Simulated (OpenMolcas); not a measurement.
**How basis sets differ on C2F3Si (SMILES [C]#C[Si](F)(F)F)**

C2F3Si: 6 atoms, total charge 0, spin state doublet. As SMILES, `[C]#C[Si](F)(F)F`. The coordinates come from a PBE0-D4/def2-TZVP relaxation.

Quantity: the dipole moment, in D. The values are calculated.

```tsv
level	kind	program	value (D)	CPU time
ROHF/ANO-XS-MB (DKH2)	Hartree–Fock	OpenMolcas	1.98	4.7 s
UHF/STO-3G	Hartree–Fock	OpenMolcas	0.94	5.9 s
UHF/3-21G	Hartree–Fock	OpenMolcas	2.42	7.7 s
UHF/cc-pVDZ	Hartree–Fock	OpenMolcas	1.92	24 s
```

The values span 0.94 to 2.42 D. Spin contamination of the reference (⟨S²⟩ at least 0.1 too high) touches UHF/STO-3G, UHF/3-21G, UHF/cc-pVDZ. Magnitudes only. Sets without polarisation functions give poor dipoles. Times are those of the runs behind each value, whatever else they computed, on shared processors: orders of magnitude only.

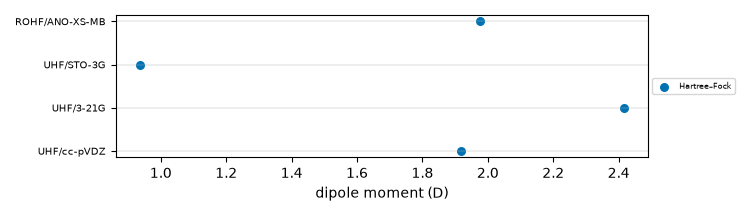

The values of the table, level by level.

Hardware for the timed runs behind this: one thread of AMD EPYC 7R43 (Zen 3). The hosts were shared with other jobs.
